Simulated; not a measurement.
# C2H3FOSe: rigid torsion scan

The task is a rigid torsion scan, for C2H3FOSe.

Program: an electronic-structure code, driven from Python. Level of theory: Hartree-Fock/def2-SVP. These are calculated values, not measurements.

**1. The structure**

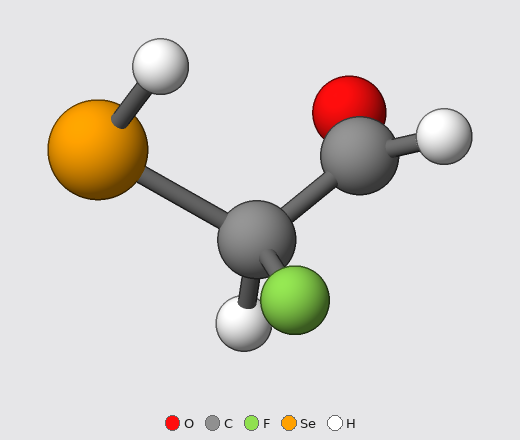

The starting structure, viewed from a chosen angle; oxygen red, carbon grey, fluorine green, selenium orange, hydrogen white.

The script holds or builds the structure itself.

**2. The script**

The input, c2h3fose_torsion.py:

```python
# -*- coding: utf-8 -*-
import dft as az
from ase import Atoms


def main():
    atoms = Atoms(["O", "C", "C", "F", "Se", "H", "H", "H"], positions=[
        [0.0021, 1.813, -0.6047],
        [0.014, 1.0143, 0.2652],
        [0.5064, -0.3513, -0.0465],
        [0.6864, -1.0793, 1.1313],
        [-0.6367, -1.2689, -1.3078],
        [-0.2966, 1.2899, 1.2713],
        [1.5817, -0.2735, -0.4699],
        [-1.7652, -1.2013, -0.2948],
    ])

    first = (
        az.Crystal.molecule_from_ase(atoms).calculation()
        .basis(gaussian="def2-SVP")
        .functional("hf")
        .relax(force_tolerance=0.02, max_steps=80)
    )
    atoms.positions = first.run().report["positions_ang"]

    start = atoms.get_dihedral(3, 2, 1, 0)
    energies = {}
    for turn in range(0, 360, 40):
        turned = atoms.copy()
        turned.set_dihedral(3, 2, 1, 0, start + turn, indices=[0, 1, 5])
        model = (
            az.Crystal.molecule_from_ase(turned).calculation()
            .basis(gaussian="def2-SVP")
            .functional("hf")
        )
        energies[round((start + turn) % 360)] = model.run().report["free_energy_ev"]
    floor = min(energies.values())
    print("dihedral F3-C2-C1-O0 (deg)   E - E(min) (kcal/mol)")
    for angle, e in sorted(energies.items()):
        print(f"{angle:8d} {23.060548 * (e - floor):14.3f}  " + "#" * int(30 * (e - floor) / max(max(energies.values()) - floor, 1e-9)))


if __name__ == "__main__":
    main()
```

**3. The calls as engine input**

The engine receives this input (first run):

```yaml
crystal:
  periodic: [false, false, false]
  atoms:
    - { symbol: O, position_ang: [0.0021, 1.813, -0.6047] }
    - { symbol: C, position_ang: [0.014, 1.0143, 0.2652] }
    - { symbol: C, position_ang: [0.5064, -0.3513, -0.0465] }
    - { symbol: F, position_ang: [0.6864, -1.0793, 1.1313] }
    - { symbol: Se, position_ang: [-0.6367, -1.2689, -1.3078] }
    - { symbol: H, position_ang: [-0.2966, 1.2899, 1.2713] }
    - { symbol: H, position_ang: [1.5817, -0.2735, -0.4699] }
    - { symbol: H, position_ang: [-1.7652, -1.2013, -0.2948] }
basis:
  gaussian:
    orbitals: def2-SVP
hamiltonian:
  xc: hf
relax:
  f_tol: 0.02
  max_steps: 80
```

**4. The run**

On the command line:

```sh
$ python c2h3fose_torsion.py
```

The log of the run:

```text
dihedral F3-C2-C1-O0 (deg)   E - E(min) (kcal/mol)
      27          2.836  ################
      67          5.122  ##############################
     107          2.015  ###########
     147          0.000
     187          1.067  ######
     227          2.720  ###############
     267          4.536  ##########################
     307          3.172  ##################
     347          0.548  ###
```

Wall time 72 s (1 thread of Arm Neoverse V1, shared host); peak memory 0.3 GiB.

**5. The relaxation of run 0, step by step**

Step by step:

```csv
step,energy from step 1 (eV),largest force component (eV/Å)
1,0.0000,3.1928
2,-0.2328,1.0231
3,-0.2476,1.2062
4,-0.2900,0.6564
5,-0.3116,0.2574
6,-0.3154,0.1236
7,-0.3179,0.0799
8,-0.3206,0.1100
9,-0.3210,0.6110
10,-0.3243,0.4014
11,-0.3237,0.3474
12,-0.3275,0.1001
13,-0.3280,0.1028
14,-0.3274,0.2133
15,-0.3281,0.0733
16,-0.3284,0.0256
17,-0.3284,0.0103
```

Step 1 is the start. Steps 11, 14 were tried and not accepted.

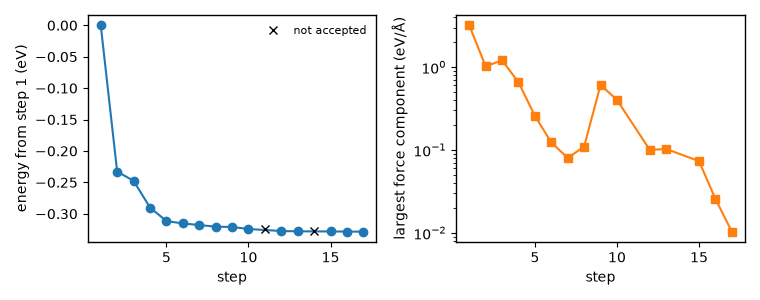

Energy and largest force along the relaxation.

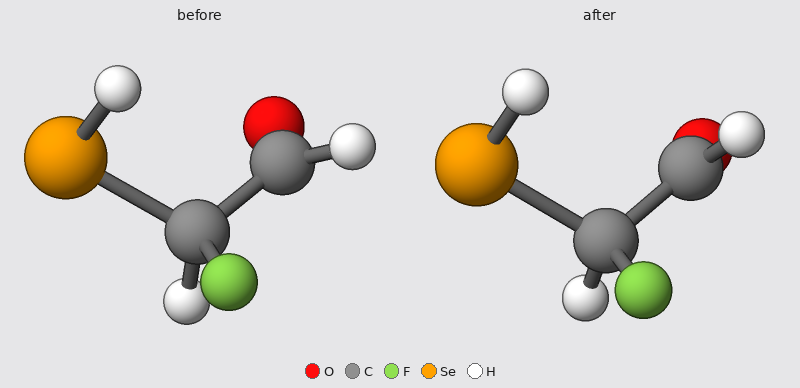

Before and after, at one scale.

Before: Bond lengths: O1–C2 1.181 Å, C2–C3 1.485 Å, C3–F4 1.396 Å, C3–Se5 1.934 Å, C2–H6 1.088 Å, C3–H7 1.158 Å, Se5–H8 1.518 Å. Angles: O1–C2–C3 118.1°, O1–C2–H6 120.4°, C3–C2–H6 121.4°, C2–C3–F4 110.2°, C2–C3–Se5 112.2°, C2–C3–H7 108.8°, F4–C3–Se5 112.3°, F4–C3–H7 102.9°, Se5–C3–H7 110.0°, C3–Se5–H8 89.0°.

After: Bond lengths: O1–C2 1.178 Å, C2–C3 1.512 Å, C3–F4 1.351 Å, C3–Se5 1.950 Å, C2–H6 1.103 Å, C3–H7 1.087 Å, Se5–H8 1.456 Å. Angles: O1–C2–C3 123.3°, O1–C2–H6 122.7°, C3–C2–H6 114.0°, C2–C3–F4 108.2°, C2–C3–Se5 111.9°, C2–C3–H7 109.8°, F4–C3–Se5 111.0°, F4–C3–H7 109.9°, Se5–C3–H7 106.0°, C3–Se5–H8 95.1°.

Run 0 is this relaxation; the runs after it count from 1.

**6. Run by run**

From the records of these 9 runs:

```csv
run,turn (°),energy from run 1 (eV),SCF cycles,CPU time (s)
1,0,0.0000,13,1.7
2,40,0.0463,13,1.7
3,80,0.1180,13,1.7
4,120,0.1967,13,1.7
5,160,0.1375,13,1.6
6,200,0.0238,15,1.6
7,240,0.1230,13,1.6
8,280,0.2221,13,1.7
9,320,0.0874,13,1.6
```

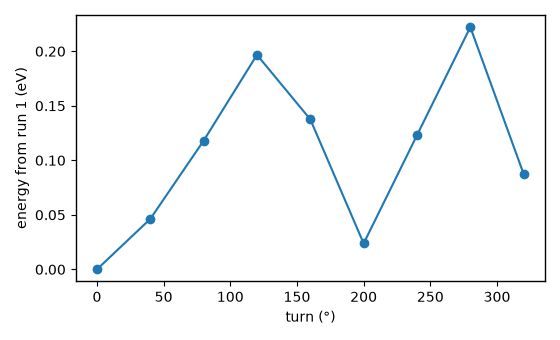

Energy against turn; lines join the points.

**7. Results**

| quantity | value |
| --- | --- |
| runs compared | 9 |
| range of energy | 0.222 eV |
| lowest point, turn (°) | 0 |

What this shows: The lowest point lies at a turn of 0°, the highest 0.222 eV (21.4 kJ/mol) above it at 280°. The grid can miss the true lowest and highest points, and the rest of the molecule is held rigid. Run 0: After 14 moves the largest shift is 0.354 Å, of atom 6 (H). The scan is rigid and the energies are electronic, in a modest basis. With rigid groups the curve can differ much from the relaxed path, the start wasn't checked as a minimum of this torsion, and equivalent turns needn't return to the same energy.
